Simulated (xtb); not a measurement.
**GeBH2F2 (charge −1): geometry relaxation (part 1 of 2)**

- system: GeBH2F2, charge −1
- method: GFN-FF (xtb 6.7.1)

The geometry comes from this level: GFN2-xTB.

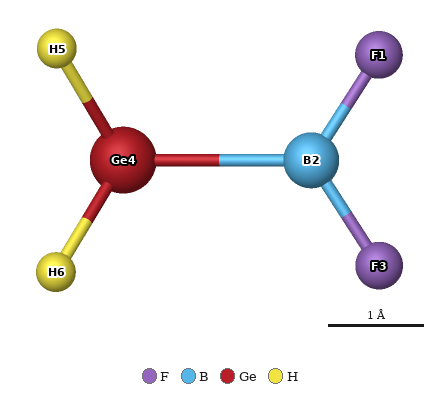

*The structure as given in the input (ball-and-stick view, seen on its broad side; atoms are numbered from 1 in the order of the input). Sticks mark near contacts.*

Bond lengths as drawn: B–F 1.32 Å, B–Ge 2.01 Å and Ge–H 1.52 Å.

Input (mol.json):
```
{"schema_name": "qcschema_molecule", "schema_version": 2, "symbols": ["F", "B", "F", "Ge", "H", "H"], "geometry": [2.07076189, -3.21423517, -0.29676259, 0.17098242, -1.79769646, 0.47726923, -1.37974574, -2.92658105, 2.06773833, -0.64050377, 1.54524795, -1.11357781, 1.7125643, 3.02885303, -1.82902812, -1.934078, 3.3643928, 0.69434207], "molecular_charge": -1, "molecular_multiplicity": 1}
```

Machine: 1 thread of Intel Xeon (Granite Rapids), 16 GiB of memory available, shared host.

Command:
```bash
xtb mol.json --opt sloppy --gff --dipole > xtb.out 2> xtb.err
```

Output:
```
* xtb version 6.7.1
   ID    Z sym.   atoms
    1    9 F      1, 3
    2    5 B      2
    3   32 Ge     4
    4    1 H      5, 6

           -------------------------------------------------
          |                Calculation Setup                |
           -------------------------------------------------

          program call               : xtb mol.json --opt sloppy --gff --dipole
          coordinate file            : mol.json
          omp threads                :                     1

          ==================== Thresholds ====================
          CN  :   150.00000
          rep :   500.00000
          disp:  2500.00000
          HB1 :   250.00000
          HB2 :   450.00000

          Pauling EN used:
          Z : 1  EN :  2.20
          Z : 5  EN :  2.04
          Z : 9  EN :  3.98
          Z :32  EN :  2.01
          electric field strengths (au): 0.000

           -------------------------------------------------
          |           Force Field Initialization            |
           -------------------------------------------------

          distances ...
          ----------------------------------------
          generating topology and atomic info file ...
          pair mat ...
          computing topology distances matrix with Floyd-Warshall algo ...
          making topology EEQ charges ...
          #fragments for EEQ constrain: 1
          ----------------------------------------
          generating topology and atomic info file ...
          pair mat ...
          computing topology distances matrix with Floyd-Warshall algo ...
          making topology EEQ charges ...
          #fragments for EEQ constrain: 1
          rings ...
          # BATM   8
          # H in HB   2

  atom   neighbors  erfCN metchar sp-hybrid imet pi  qest     coordinates
    1  F       1    0.98   0.00         0    0    1  -0.522    2.070762   -3.214235   -0.296763
    2  B       3    2.77   0.01         2    0    1   0.192    0.170982   -1.797696    0.477269
    3  F       1    0.98   0.00         0    0    1  -0.522   -1.379746   -2.926581    2.067738
    4  Ge      3    2.74   0.03         3    0    0   0.069   -0.640504    1.545248   -1.113578
    5  H       1    0.96   0.01         0    0    0  -0.109    1.712564    3.028853   -1.829028
    6  H       1    0.96   0.01         0    0    0  -0.109   -1.934078    3.364393    0.694342

          #atoms :   6
          #bonds :   5
          #angl  :   6
          #tors  :   5
          #nmol  :   1
          #optfrag :   1
           -------------------------------------------------
          |                   G F N - F F                   |
          |          A general generic force-field          |
          |                  Version 1.0.3                  |
           -------------------------------------------------
          Number of HB bonds (bound hydrogen)     12
          Number of HB bonds (unbound hydrogen)   0
          Number of XB bonds                      0

 E+G (total)                   0 d,  0 h,  0 min,  0.000 sec
 distance/D3 list               ...        0 min,  0.000 sec (  1.222%)
 non bonded repulsion           ...        0 min,  0.000 sec ( 14.766%)
 dCN                            ...        0 min,  0.000 sec (  2.813%)
 EEQ energy and q               ...        0 min,  0.000 sec (  8.688%)
 D3                             ...        0 min,  0.000 sec ( 14.081%)
 EEQ gradient                   ...        0 min,  0.000 sec (  3.305%)
 bonds                          ...        0 min,  0.000 sec (  8.383%)
 bend and torsion               ...        0 min,  0.000 sec ( 18.836%)
 bonded ATM                     ...        0 min,  0.000 sec (  4.839%)
 HB/XB (incl list setup)        ...        0 min,  0.000 sec ( 14.677%)

         :::::::::::::::::::::::::::::::::::::::::::::::::::::
         ::                     SUMMARY                     ::
         :::::::::::::::::::::::::::::::::::::::::::::::::::::
         :: total energy              -1.518805328804 Eh    ::
         :: gradient norm              0.082696107574 Eh/a0 ::
         ::.................................................::
         :: bond energy               -0.392247459512 Eh    ::
         :: angle energy               0.011157362029 Eh    ::
         :: torsion energy             0.000091216348 Eh    ::
         :: repulsion energy           0.030041476023 Eh    ::
         :: electrostat energy        -1.165846257654 Eh    ::
         :: dispersion energy         -0.001945425175 Eh    ::
         :: HB energy                  0.000000000000 Eh    ::
         :: XB energy                  0.000000000000 Eh    ::
         :: bonded atm energy         -0.000056240864 Eh    ::
         :: external energy            0.000000000000 Eh    ::
         :: add. restraining           0.000000000000 Eh    ::
         :: total charge              -1.000000000000 e     ::
         :::::::::::::::::::::::::::::::::::::::::::::::::::::

      -----------------------------------------------------------
     |                   =====================                   |
     |                        A N C O P T                        |
     |                   =====================                   |
     |               Approximate Normal Coordinate               |
     |                Rational Function Optimizer                |
      -----------------------------------------------------------
      -----------------------------------------------------------
     |                   =====================                   |
     |                        A N C O P T                        |
     |                   =====================                   |
     |               Approximate Normal Coordinate               |
     |                Rational Function Optimizer                |
      -----------------------------------------------------------

          ...................................................
          :                      SETUP                      :
          :.................................................:
          :   optimization level            sloppy          :
          :   max. optcycles                   200          :
          :   ANC micro-cycles                  20          :
          :   degrees of freedom                12          :
          :.................................................:
          :   RF solver                   davidson          :
          :   write xtbopt.log                true          :
          :   linear?                        false          :
          :   energy convergence         0.1000000E-03 Eh   :
          :   grad. convergence          0.6000000E-02 Eh/α :
          :   maxmium RF displ.          1.0000000          :
          :   Hlow (freq-cutoff)         0.1000000E-01      :
          :   Hmax (freq-cutoff)         5.0000000          :
          :   S6 in model hess.         20.0000000          :
          ...................................................

generating ANC from exact Hessian ...
Using GFN-FF Lindh-Hessian
 Shifting diagonal of input Hessian by    1.1292895534256364E-002
 Lowest  eigenvalues of input Hessian
    0.010000    0.000000    0.000000    0.000000    0.000000    0.000000
    0.000000    0.023503    0.024478    0.036585    0.043381    0.105761
    0.208158    0.458660    0.518441    0.571007    1.709691    1.999205
 Highest eigenvalues
    0.208158    0.458660    0.518441    0.571007    1.709691    1.999205

........................................................................
.............................. CYCLE    1 ..............................
........................................................................
     iter. time                 ...        0 min,  0.000 sec
 * total energy  :    -1.5188053 Eh     change        0.0000000E+00 Eh
   gradient norm :     0.0826961 Eh/α   predicted     0.0000000E+00 (   0.00%)
   displ. norm   :     0.3386785 α      lambda       -0.1414577E-01
   maximum displ.:     0.2600776 α      in ANC's #4, #3, #5, ...

........................................................................
.............................. CYCLE    2 ..............................
........................................................................
     iter. time                 ...        0 min,  0.000 sec
 * total energy  :    -1.5296607 Eh     change       -0.1085534E-01 Eh
   gradient norm :     0.0480015 Eh/α   predicted    -0.7884167E-02 ( -27.37%)
   displ. norm   :     0.3327325 α      lambda       -0.9290503E-02
   maximum displ.:     0.1880381 α      in ANC's #4, #3, #10, ...

........................................................................
.............................. CYCLE    3 ..............................
........................................................................
     iter. time                 ...        0 min,  0.000 sec
 * total energy  :    -1.5352131 Eh     change       -0.5552467E-02 Eh
   gradient norm :     0.0200156 Eh/α   predicted    -0.5159523E-02 (  -7.08%)
   displ. norm   :     0.0939194 α      lambda       -0.1549647E-02
   maximum displ.:     0.0717232 α      in ANC's #10, #5, #7, ...

........................................................................
.............................. CYCLE    4 ..............................
........................................................................
     iter. time                 ...        0 min,  0.000 sec
 * total energy  :    -1.5361638 Eh     change       -0.9507091E-03 Eh
   gradient norm :     0.0076144 Eh/α   predicted    -0.7816558E-03 ( -17.78%)
   displ. norm   :     0.0965176 α      lambda       -0.3302076E-03
   maximum displ.:     0.0815861 α      in ANC's #3, #5, #10, ...

........................................................................
.............................. CYCLE    5 ..............................
........................................................................
     iter. time                 ...        0 min,  0.000 sec
 * total energy  :    -1.5364192 Eh     change       -0.2553934E-03 Eh
   gradient norm :     0.0075296 Eh/α   predicted    -0.1666419E-03 ( -34.75%)
   displ. norm   :     0.1915374 α      lambda       -0.4502391E-03
   maximum displ.:     0.1687191 α      in ANC's #3, #7, #5, ...
```

The xtb run behind this (6 atoms in its input) took 0.02 s (wall time) on one thread of Intel Xeon 6975P-C (Granite Rapids). The machine was shared with other jobs.
